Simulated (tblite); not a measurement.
## Geometry relaxation, with input and output: C$_{2}$H$_{2}$F$_{2}$

- system: C$_{2}$H$_{2}$F$_{2}$
- method: GFN2-xTB geometry optimisation, gas phase (tblite 0.8.0)

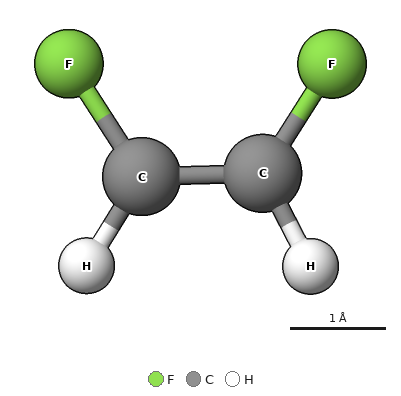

**Figure 1.** The structure as given in the input (ball-and-stick view, seen at a tilt). Bond lengths as drawn: C–C 1.28 Å, C–F 1.36 to 1.42 Å and C–H 1.10 to 1.11 Å.

Input file
```
{"job": {"xc": "GFN2-xTB", "basis": "xTB", "kind": "relax"}, "charge": 0, "multiplicity": 1}
F      1.412700     1.059900    -0.168900
C      0.657300    -0.068100    -0.032000
C     -0.619300    -0.070200     0.023300
F     -1.374700     1.118800    -0.187100
H      1.155800    -1.042600     0.172300
H     -1.219200    -0.989700     0.137900
```

The first line tells a small driver script what to run in tblite; the rest is the geometry in Å.

Machine: 1 CPU thread, shared host.

Launched with:
```bash
OMP_NUM_THREADS=1 python <driver script> task.json out
```

What the program printed
```
step      E/eV     max force
  0    -400.23723    4.477
  1    -400.34902    3.797
  2    -400.47492    0.953
  3    -400.50219    0.459
  4    -400.51465    0.414
  5    -400.52597    0.330
  6    -400.53143    0.244
  7    -400.53400    0.092
  8    -400.53441    0.054
  9    -400.53462    0.043
 10    -400.53481    0.043
 11    -400.53493    0.035
 12    -400.53498    0.023
 13    -400.53503    0.021
 14    -400.53509    0.029
 15    -400.53516    0.025
 16    -400.53520    0.014
 17    -400.53520    0.005
 18    -400.53520    0.003
```

Trajectory as extended XYZ (Å, eV, eV/Å), 12 frames, from step=0 to step=18
```
6
Properties=species:S:1:pos:R:3:forces:R:3 step=0 energy=-400.23723
F     1.4127    1.0599   -0.1689   -0.4380  -1.3320   0.0690
C     0.6573   -0.0681   -0.0320    3.1730  -0.0210   0.3770
C    -0.6193   -0.0702    0.0233   -4.2000   1.4770  -0.4750
F    -1.3747    1.1188   -0.1871    1.0500  -2.1840   0.4370
H     1.1558   -1.0426    0.1723    0.2110   1.1320  -0.3340
H    -1.2192   -0.9897    0.1379    0.2030   0.9280  -0.0740
6
Properties=species:S:1:pos:R:3:forces:R:3 step=1 energy=-400.34902
F     1.4064    1.0409   -0.1679    0.4300  -0.1510  -0.0420
C     0.7026   -0.0684   -0.0266   -3.7640  -0.2840   0.4090
C    -0.6793   -0.0491    0.0165    3.1480   0.2630  -0.3340
F    -1.3597    1.0876   -0.1808   -0.1040  -0.5190   0.1230
H     1.1588   -1.0265    0.1675    0.5980   0.3590  -0.1350
H    -1.2163   -0.9765    0.1369   -0.3080   0.3330  -0.0210
6
Properties=species:S:1:pos:R:3:forces:R:3 step=3 energy=-400.50219
F     1.4111    1.0253   -0.1680    0.0820  -0.3520   0.0020
C     0.6605   -0.0720   -0.0155    0.3940  -0.0500   0.2100
C    -0.6520   -0.0448    0.0080   -0.4090  -0.1410  -0.1090
F    -1.3595    1.0688   -0.1764   -0.2150  -0.0810   0.0340
H     1.1726   -1.0101    0.1620    0.3000   0.3250  -0.1210
H    -1.2202   -0.9593    0.1355   -0.1530   0.2990  -0.0160
6
Properties=species:S:1:pos:R:3:forces:R:3 step=4 energy=-400.51465
F     1.4137    1.0152   -0.1680    0.1230  -0.1670  -0.0050
C     0.6581   -0.0737   -0.0091    0.3940   0.0140   0.1260
C    -0.6534   -0.0464    0.0040   -0.3240  -0.0650  -0.0650
F    -1.3634    1.0628   -0.1747   -0.2510   0.0720  -0.0040
H     1.1813   -1.0002    0.1585    0.3060   0.0970  -0.0640
H    -1.2238   -0.9497    0.1349   -0.2470   0.0480   0.0120
6
Properties=species:S:1:pos:R:3:forces:R:3 step=6 energy=-400.53143
F     1.4262    0.9963   -0.1685    0.1330   0.1500  -0.0060
C     0.6592   -0.0757    0.0060   -0.0370   0.0060  -0.0320
C    -0.6590   -0.0488   -0.0051    0.0320   0.0490   0.0310
F    -1.3811    1.0573   -0.1727   -0.0800   0.0710  -0.0330
H     1.2111   -0.9846    0.1508    0.1530  -0.1410   0.0160
H    -1.2440   -0.9366    0.1351   -0.2010  -0.1360   0.0230
6
Properties=species:S:1:pos:R:3:forces:R:3 step=8 energy=-400.53441
F     1.4331    0.9972   -0.1686   -0.0080   0.0270   0.0180
C     0.6602   -0.0759    0.0075   -0.0060  -0.0050  -0.0460
C    -0.6606   -0.0486   -0.0052    0.0230  -0.0160   0.0460
F    -1.3873    1.0582   -0.1736    0.0270  -0.0250  -0.0160
H     1.2225   -0.9855    0.1496    0.0070   0.0000   0.0010
H    -1.2554   -0.9374    0.1357   -0.0440   0.0190  -0.0020
6
Properties=species:S:1:pos:R:3:forces:R:3 step=9 energy=-400.53462
F     1.4332    0.9986   -0.1681   -0.0270  -0.0050   0.0170
C     0.6605   -0.0760    0.0061    0.0180  -0.0090  -0.0280
C    -0.6603   -0.0489   -0.0038    0.0030  -0.0220   0.0300
F    -1.3867    1.0580   -0.1742    0.0290  -0.0260  -0.0100
H     1.2229   -0.9861    0.1498   -0.0010   0.0260  -0.0060
H    -1.2570   -0.9376    0.1358   -0.0210   0.0370  -0.0030
6
Properties=species:S:1:pos:R:3:forces:R:3 step=11 energy=-400.53493
F     1.4322    1.0000   -0.1667   -0.0320  -0.0140   0.0040
C     0.6613   -0.0767    0.0030    0.0160  -0.0110   0.0100
C    -0.6595   -0.0503   -0.0006   -0.0120  -0.0120  -0.0080
F    -1.3848    1.0563   -0.1756    0.0180   0.0040  -0.0020
H     1.2245   -0.9855    0.1495    0.0070   0.0180  -0.0090
H    -1.2612   -0.9358    0.1358    0.0030   0.0160   0.0050
6
Properties=species:S:1:pos:R:3:forces:R:3 step=13 energy=-400.53503
F     1.4306    0.9997   -0.1660   -0.0140   0.0120  -0.0020
C     0.6614   -0.0776    0.0029   -0.0120  -0.0060   0.0120
C    -0.6593   -0.0512   -0.0002    0.0000   0.0020  -0.0130
F    -1.3834    1.0559   -0.1761    0.0130   0.0170  -0.0020
H     1.2262   -0.9845    0.1488    0.0160  -0.0130  -0.0030
H    -1.2630   -0.9344    0.1361   -0.0040  -0.0130   0.0080
6
Properties=species:S:1:pos:R:3:forces:R:3 step=14 energy=-400.53509
F     1.4287    0.9998   -0.1657   -0.0010   0.0230  -0.0050
C     0.6614   -0.0784    0.0033   -0.0240  -0.0010   0.0090
C    -0.6594   -0.0519   -0.0005    0.0080   0.0070  -0.0100
F    -1.3819    1.0563   -0.1765    0.0100   0.0180  -0.0020
H     1.2277   -0.9841    0.1482    0.0160  -0.0240   0.0000
H    -1.2641   -0.9338    0.1366   -0.0090  -0.0230   0.0070
6
Properties=species:S:1:pos:R:3:forces:R:3 step=16 energy=-400.53520
F     1.4247    1.0012   -0.1651    0.0070   0.0120  -0.0040
C     0.6611   -0.0800    0.0041   -0.0110   0.0040   0.0020
C    -0.6597   -0.0530   -0.0011    0.0060   0.0020  -0.0010
F    -1.3781    1.0579   -0.1774    0.0030   0.0030   0.0010
H     1.2308   -0.9844    0.1472    0.0020  -0.0100   0.0020
H    -1.2662   -0.9337    0.1378   -0.0070  -0.0110   0.0000
6
Properties=species:S:1:pos:R:3:forces:R:3 step=18 energy=-400.53520
F     1.4247    1.0017   -0.1652    0.0010   0.0000  -0.0020
C     0.6610   -0.0799    0.0042    0.0010   0.0010   0.0020
C    -0.6597   -0.0531   -0.0011    0.0000  -0.0020   0.0000
F    -1.3779    1.0582   -0.1774    0.0020  -0.0010   0.0010
H     1.2306   -0.9847    0.1473   -0.0020   0.0020   0.0000
H    -1.2662   -0.9342    0.1379   -0.0020   0.0000  -0.0010
```

Key numbers

| quantity | value |
| --- | --- |
| outcome | converged |
| total energy | −400.5352 eV |
| peak memory | 0.18 GiB |

Cost: the GFN2-xTB geometry optimisation behind this (6 atoms in its input) took 0.08 s (wall time) on one thread of Intel Xeon Platinum 8488C. The machine was shared with other jobs.
